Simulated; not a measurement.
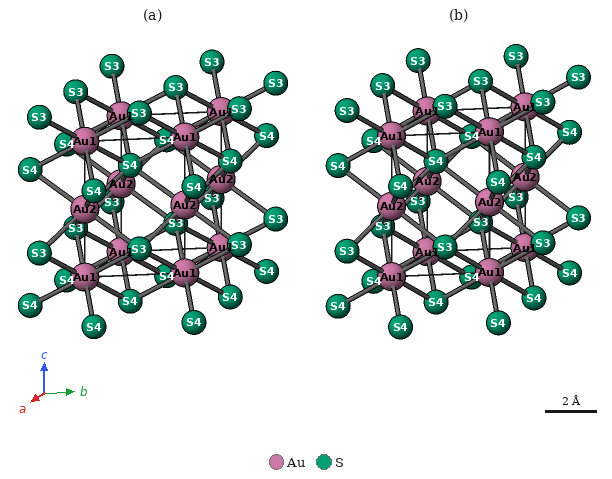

The structure of solid AuS (built on the NiAs type) before (left) and after (right) a relaxation, at one scale.

The picture is a ball-and-stick view of the cell of the calculation, seen slightly off an axis.

The calculation used DFT PBE, scalar-relativistic, plane waves, PAW. (plane-wave cutoff 420 eV; k-point mesh 10 × 10 × 6; occupations gaussian; smearing width 0.05 eV; no spin polarisation; cell and atoms relaxed; force threshold 0.01 eV/Å; at most 60 steps)

Summarise the run.

Answer. The energy falls by 7.6 meV per atom in 3 accepted moves (4 points after the start). All forces vanish by symmetry, so only the cell relaxes. Pressure: −0.30 GPa at the start and −0.02 GPa at the end. The SCF was repeated once at an unchanged geometry on a basis and grid sized afresh for the cell, which shifted the energy by less than 0.05 meV per atom at most. No atom moves by more than 0.005 Å relative to the cell. The volume changes by −0.8 %, with a = b 4.004 → 3.920 Å (−2.1 %), c 5.580 → 5.777 Å (+3.5 %). Some distances before and after: Au1–S3 2.700 → 2.685 Å. Among the angles between lasting bonds that change: Au1–S3–Au2 62.2° → 65.1°. The space group stays P6_3/mmc (No. 194).

The PBE cell relaxation behind this (4 atoms in its input) took 13 s of wall time on 2 threads of Arm Neoverse V2, with a peak memory of 0.41 GiB. Command: `dft run input.yaml --threads 2 --pin off --max-ram 2662MiB --backend cpu --events-out ev --progress --plain --runs-dir out`. The host was shared, so the time is rough. The program was a development build.
